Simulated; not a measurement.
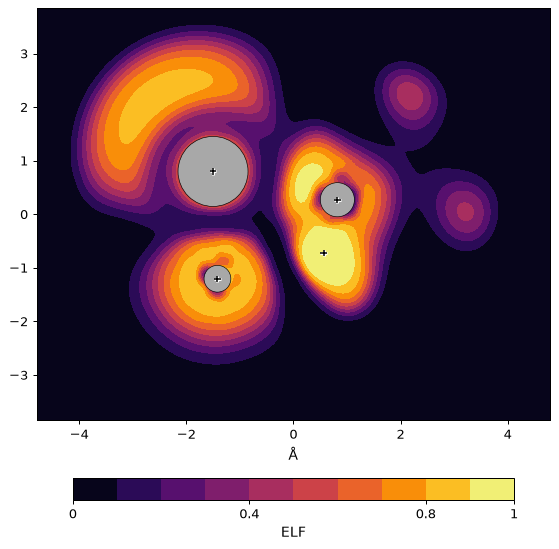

The electron localisation function on a plane through atoms (crosses mark nuclei in the plane; grey discs cover the cores).

The calculation used isolated molecule in a Gaussian basis; Kohn-Sham density functional theory, functional PBE0.

Candidates:
A. CH6FNSn (SMILES C[NH2+][SnH-][F])
B. CH3FOZn (SMILES C[O][Zn][F])
C. CH5MgN (SMILES C[NH][MgH])

Which candidate gave the map?

Candidate A: CH6FNSn on the plane of atoms Sn4, N3 and H8, which holds F, N, Sn and H. Sn–F (2.01 Å): the ELF peaks at about 0.80 in the valence shell of F, 0.5 Å from its nucleus, and drops to about 0.15 between the two atoms. Sn–N (2.38 Å): the ELF peaks at about 0.95 in the valence shell of N, 0.7 Å from its nucleus, and drops to about 0.15 between the two atoms.

Timing: 3 timed runs behind this (inputs of 7 to 10 atoms) took 2 to 6.3 s of wall time each, on 2 threads of Arm Neoverse V2. The hosts were shared with other jobs. The program was a development build.
